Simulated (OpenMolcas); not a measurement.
# Excited-state calculation, with input and output: SiNH₄ (part 1 of 3)

The run: excited-state calculation of SiNH₄, multiplicity 2. Method and program: CASPT2/ANO-R2, sfX2C (OpenMolcas 26.06).

The geometry comes from this level: PBE0-D4/def2-TZVP.

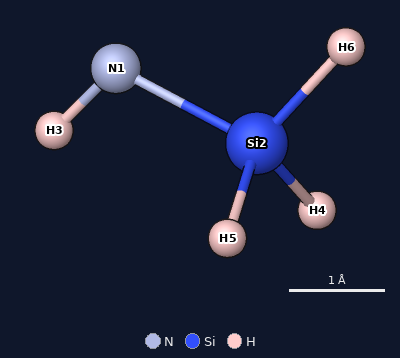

**Figure 1.** The structure (ball-and-stick view, seen at a tilt; atoms are numbered from 1 in the order of the input). Bond lengths as drawn: H–N 1.02 Å, H–Si 1.48 to 1.49 Å and N–Si 1.75 Å.

**Input**
```
* H4NSi CASPT2

&GATEWAY
  Coord=input.xyz
  Basis=ANO-R2
  Group=NoSym
  RICD

&SEWARD

&RASSCF
  FileOrb=$CurrDir/step2.RasOrb
  Spin=2
  Nactel=5 0 0
  Inactive=10
  Ras2=5
  CIRoot=2 2 1
  OrbListing=Nothing

&CASPT2
  Multistate=all

&RASSI
  NrOfJobIphs=1 all
  IphNames
  JOBMIX
  EJob
```

**File input.xyz**
```
6

N      0.592100    -0.835200     0.909500
Si    -0.203700     0.347600    -0.110000
H      0.922800    -1.640700     0.372700
H     -1.310600    -0.282300    -0.885500
H      0.789500     0.911800    -1.068900
H     -0.748100     1.434800     0.736200
```

Run on 1 thread of Intel Xeon (Granite Rapids), 64 GiB of memory available, shared host.

Run as:
```bash
export MOLCAS_MEM=1860
pymolcas step3.inp > step3.log
```

**The program's output**
```
--- Start Module: gateway ---

                                              &GATEWAY

                       available to each process: 1.9 GB of memory, 1 thread

++    Symmetry information:
      ---------------------

                    Character Table for C1

                             E
                    a        1  x, y, xy, Rz, z, xz, Ry, yz, Rx, I
--

++    Basis set information:
      ----------------------

      Basis set label: N.ANO-R...4S4P2D1F.

      Electronic valence basis set:
      ------------------
      Associated Effective Charge   7.000000 au
      Associated Actual Charge      7.000000 au
      Nuclear Model: Finite nucleus - Gaussian distribution
        Gaussian exponent, Xi/bohr**(-2):  6.28656E+08

      Shell  nPrim  nBasis  Cartesian Spherical Contaminant
         s      13       4        X
         p       8       4        X
         d       4       2                 X
         f       3       1                 X

      Basis set label: SI.ANO-R...5S4P3D1F.

      Electronic valence basis set:
      ------------------
      Associated Effective Charge  14.000000 au
      Associated Actual Charge     14.000000 au
      Nuclear Model: Finite nucleus - Gaussian distribution
        Gaussian exponent, Xi/bohr**(-2):  4.34677E+08

      Shell  nPrim  nBasis  Cartesian Spherical Contaminant
         s      16       5        X
         p      11       4        X
         d       7       3                 X
         f       5       1                 X

      Basis set label: H.ANO-R...3S2P1D.

      Electronic valence basis set:
      ------------------
      Associated Effective Charge   1.000000 au
      Associated Actual Charge      1.000000 au
      Nuclear Model: Finite nucleus - Gaussian distribution
        Gaussian exponent, Xi/bohr**(-2):  2.12482E+09

      Shell  nPrim  nBasis  Cartesian Spherical Contaminant
         s       7       3        X
         p       4       2        X
         d       2       1                 X
--

++    Molecular structure info:
      -------------------------

                    ************************************************
                    **** Cartesian Coordinates / bohr, angstrom ****
                    ************************************************

     Center  Label                x              y              z                     x              y              z
        1      N1               1.118907      -1.578299       1.718706              0.592100      -0.835200       0.909500
        2      SI2             -0.384937       0.656869      -0.207870             -0.203700       0.347600      -0.110000
        3      H3               1.743839      -3.100474       0.704301              0.922800      -1.640700       0.372700
        4      H4              -2.476675      -0.533470      -1.673352             -1.310600      -0.282300      -0.885500
        5      H5               1.491939       1.723052      -2.019928              0.789500       0.911800      -1.068900
        6      H6              -1.413704       2.711379       1.391216             -0.748100       1.434800       0.736200

                    ***************************************
                    *    InterNuclear Distances / bohr    *
                    ***************************************

               1 N1            2 SI2           3 H3            4 H4            5 H5            6 H6
    1 N1       0.000000
    2 SI2      3.311981        0.000000
    3 H3       1.933022        4.413770        0.000000
    4 H4       5.052320        2.817785        5.482288        0.000000
    5 H5       5.001546        2.818327        5.545384        4.578417        0.000000
    6 H6       4.992265        2.799366        6.649779        4.588086        4.588623        0.000000

                    *******************************************
                    *    InterNuclear Distances / angstrom    *
                    *******************************************

               1 N1            2 SI2           3 H3            4 H4            5 H5            6 H6
    1 N1       0.000000
    2 SI2      1.752625        0.000000
    3 H3       1.022911        2.335667        0.000000
    4 H4       2.673573        1.491108        2.901102        0.000000
    5 H5       2.646704        1.491394        2.934491        2.422794        0.000000
    6 H6       2.641793        1.481361        3.518912        2.427911        2.428195        0.000000

                    **************************************
                    *    Valence Bond Angles / degree    *
                    **************************************
                          Atom centers                 Phi
                      4 H4       2 SI2      5 H5       108.65
                      4 H4       2 SI2      6 H6       109.53
                      5 H5       2 SI2      6 H6       109.53
--

            Nuclear Potential Energy             56.67442510 au

--- Stop Module: gateway /rc=_RC_ALL_IS_WELL_ ---

--- Start Module: seward ---

                                              &SEWARD

                       available to each process: 1.9 GB of memory, 1 thread

               SEWARD will generate:
                  Multipole Moment integrals up to order  2
                  Kinetic Energy integrals
                  Nuclear Attraction integrals (finite nuclei - Gaussian type)
                  One-Electron Hamiltonian integrals
                  Velocity integrals
                  Relativistic X2C integrals
                  Orbital angular momentum around (  0.0921  -0.0634   0.3617 )
                  Velocity quadrupole around (  0.0921  -0.0634   0.3617 )
                  Atomic mean-field integrals
                  RI decomposed two-electron repulsion integrals stored Cholesky style
                   - acCD auxiliary basis
                   - CD Threshold:   1.00E-04

                   Integrals are discarded if absolute value <: 1.00E-14
                   Integral cutoff threshold is set to       <: 1.00E-16

            Nuclear Potential Energy             56.67442510 au

      Basis set specifications :
      Symmetry species         a
      Basis functions          128

--- Stop Module: seward /rc=_RC_ALL_IS_WELL_ ---
--- Module seward spent 2 seconds ---

--- Start Module: rasscf ---

                                              &RASSCF

                       available to each process: 1.9 GB of memory, 1 thread

      Header of the ONEINT file:
      --------------------------

      OrdInt status: non-squared

      Cartesian coordinates in angstrom:
      -----------------------------------------------------
      No.  Label        X            Y            Z
      -----------------------------------------------------
       1   N1         0.59210000  -0.83520000   0.90950000
       2   SI2       -0.20370000   0.34760000  -0.11000000
       3   H3         0.92280000  -1.64070000   0.37270000
       4   H4        -1.31060000  -0.28230000  -0.88550000
       5   H5         0.78950000   0.91180000  -1.06890000
       6   H6        -0.74810000   1.43480000   0.73620000
      -----------------------------------------------------
      Nuclear repulsion energy =   56.67442510

++    Wave function specifications:
      -----------------------------

      Number of closed shell electrons          20
      Number of electrons in active shells       5
      Max number of holes in RAS1 space          0
      Max nr of electrons in RAS3 space          0
      Number of inactive orbitals               10
      Number of active orbitals                  5
      Number of secondary orbitals             113
      Spin quantum number                      0.5
      State symmetry                             1
--

++    Orbital specifications:
      -----------------------

      Symmetry species                           1
                                                 a
      Frozen orbitals                            0
      Inactive orbitals                         10
      Active orbitals                            5
      RAS1 orbitals                              0
      RAS2 orbitals                              5
      RAS3 orbitals                              0
      Secondary orbitals                       113
      Deleted orbitals                           0
      Number of basis functions                128
--

++    CI expansion specifications:
      ----------------------------

      Number of CSFs                            75
      Number of determinants                   100
      Number of root(s) required                 2
      Root chosen for geometry opt.              2
      CI roots used                              1     2
      weights                                0.500 0.500
      highest root included in the CI            2
      max. size of the explicit Hamiltonian     75
--

++    Optimization specifications:
      ----------------------------

      RASSCF algorithm: LK RI/DF
      Maximum number of macro iterations       200
      Maximum number of SX iterations          100
      Threshold for RASSCF energy            1.000E-08
      Threshold for max MO rotation          1.000E-01
      Threshold for max BLB element          1.000E-04
      Level shift parameter                  5.000E-01
      Make Quasi-Newton update
--

      The MO-coefficients are taken from the file:
      step2.RasOrb
      Title: RASSCF average (pseudo-natural) orbitals

      Total molecular charge    0.00

      ************************************************************************************************************************
      *                                            Wave function control section                                             *
      ************************************************************************************************************************

                                         RASSCF iterations: Energy and convergence statistics
                                         ----------------------------------------------------

          iter iter root      energy       change     param      element    value   shift minimum  type update hh:mm:ss
 Nr of preliminary CI iterations:   1
        1   1    4    0  -346.35716119    0.00E+00  -1.18E-05    7  12 1 -2.07E-06   0.32   0.00    SX    NO    0:00:00
        2   1    3    0  -346.35716119   -2.13E-10  -6.12E-06    7  12 1 -1.38E-06   0.32   0.00    SX    NO    0:00:00
        3   1    3    0  -346.35716119   -6.20E-11  -4.67E-06    7  12 1 -9.73E-07   0.32   0.00    SX    NO    0:00:00
        4   1    3    0  -346.35716119   -2.60E-11  -3.43E-06    7  12 1 -6.80E-07   0.32   0.00    SX    NO    0:00:00
      Convergence after  4 iterations
        5   1    3    0  -346.35716119   -1.30E-11  -3.43E-06    7  12 1 -4.80E-07   0.32   0.00    SX    NO    0:00:00

      ************************************************************************************************************************
                                                      Wave function printout:
                       occupation of active orbitals, and spin coupling of open shells (u,d: Spin up or down)
      ************************************************************************************************************************

      Note: transformation to natural orbitals
      has been made, which may change the order of the CSFs.

      printout of CI-coefficients larger than  0.05 for root  1
      energy=    -346.370804
      conf/sym  11111     Coeff  Weight
             1  22u00  -0.99312 0.98630
            28  u20ud  -0.06203 0.00385
            41  02u02  -0.06848 0.00469

      printout of CI-coefficients larger than  0.05 for root  2
      energy=    -346.343519
      conf/sym  11111     Coeff  Weight
             2  2u200   0.98938 0.97887
            22  2u020  -0.07521 0.00566
            44  uudud   0.05536 0.00307
            53  0u202   0.06646 0.00442

      Natural orbitals and occupation numbers for root  1
      sym 1:   1.982288   1.997854   0.996084   0.006094   0.017681

      Natural orbitals and occupation numbers for root  2
      sym 1:   1.982420   0.999604   1.979196   0.020678   0.018101

      ************************************************************************************************************************
      *                                                    Final results                                                     *
      ************************************************************************************************************************

++    Final optimization conditions:
      ------------------------------

      Average CI energy                            -346.35716119
      RASSCF energy for state  2                   -346.34351872
      Super-CI energy                                -0.00000000
      RASSCF energy change                           -0.00000000
      Max change in MO coefficients               4.282E-06
      Max non-diagonal density matrix element    -3.426E-06
      Maximum BLB matrix element                 -4.799E-07
      (orbital pair   7,  12 in symmetry   1)
      Norm of electronic gradient            9.085E-02
--

      Final state energy(ies):
      ------------------------

::    RASSCF root number  1 Total energy:   -346.37080365
::    RASSCF root number  2 Total energy:   -346.34351872
      Von Neumann Entropy (Root   1) =  0.60090

      Mulliken population analysis for root number:  1
      -----------------------------------------------

++    Molecular charges:
      ------------------

      Mulliken charges per centre
      ---------------------------

                N1      SI2     H3      H4      H5      H6
      Total    7.3964 13.4863  0.7957  1.1133  1.1116  1.0967

      N-E     -0.3964  0.5137  0.2043 -0.1133 -0.1116 -0.0967

      Total electronic charge=   25.000000

      Total            charge=   -0.000000
--

      Expectation values of various properties for root number:  1
      -----------------------------------------------------------

++    Molecular properties:
      ---------------------

      Charge (e):
                      =   -0.0000
      Dipole Moment (debye):
      Origin of the operator (angstrom)=    0.0488   -0.0335    0.1914
                   X= -1.2969E-02               Y= -5.1191E-01               Z= -1.3527E+00           Total=  1.4464E+00
      Quadrupole Moment (debye*angstrom):
      Origin of the operator (angstrom)=    0.0488   -0.0335    0.1914
                  XX= -2.1489E+01              XY= -7.4889E-01              XZ= -1.2295E+00              YY= -1.9768E+01
                  YZ=  1.3291E+00              ZZ= -2.4518E+01
      In traceless form (debye*angstrom)
                  XX=  6.5419E-01              XY= -1.1233E+00              XZ= -1.8442E+00              YY=  3.2354E+00
                  YZ=  1.9936E+00              ZZ= -3.8896E+00
--

      Mulliken spin population analysis for root number:  1
      ---------------------------------------------------

++    Molecular charges:
      ------------------

      Mulliken spin population per centre
      ---------------------------

                N1      SI2     H3      H4      H5      H6
      Total    0.9238  0.0390  0.0233  0.0061  0.0081 -0.0003

      Total electronic spin=    1.000000
--

      LoProp population analysis for root number:  1
      -----------------------------------------------

++    LoProp analysis:
      ----------------

++    Static properties:
      ------------------

      LoProp Charges per center

                   N1       SI2      H3       H4       H5       H6
      Nuclear      7.0000  14.0000   1.0000   1.0000   1.0000   1.0000
      Electronic  -7.6506 -13.4266  -0.6426  -1.1023  -1.0999  -1.0779

      Total       -0.6506   0.5734   0.3574  -0.1023  -0.0999  -0.0779
--

      Natural Bond Order analysis for root number:  1

++    Natural Bond Order analysis
      ---------------------------
      Based on LoProp computed density
      -------------------------------------------------------------------------------------
      Atom A       Atom B       Bond Order | Atom A       Atom B       Bond Order
        SI2          H4             0.793  |   SI2          H5             0.793
        SI2          H6             0.802  |
      -------------------------------------------------------------------------------------
      NBO located      4.774 electrons involved in    3 bonds.
      NBO located      1.000 non-bonded electrons on atom N1
      NBO located      0.969 non-bonded electrons on atom SI2
      NBO located      1.000 non-bonded electrons on atom SI2
      NBO located      0.999 non-bonded electrons on atom SI2
      NBO located      0.986 non-bonded electrons on atom SI2
      NBO located      0.985 non-bonded electrons on atom SI2
      The remaining    3.709 electrons are to be considered as diffuse
--

--

      Von Neumann Entropy (Root   2) =  0.65727

      Mulliken population analysis for root number:  2
      -----------------------------------------------

++    Molecular charges:
      ------------------

      Mulliken charges per centre
      ---------------------------

                N1      SI2     H3      H4      H5      H6
      Total    7.4165 13.4746  0.7884  1.1107  1.1135  1.0964

      N-E     -0.4165  0.5254  0.2116 -0.1107 -0.1135 -0.0964
```

The OpenMolcas run behind this (6 atoms in its input) needed 14 s (wall time) on one thread of Intel Xeon 6975P-C (Granite Rapids). The machine was shared, so the time is rough.
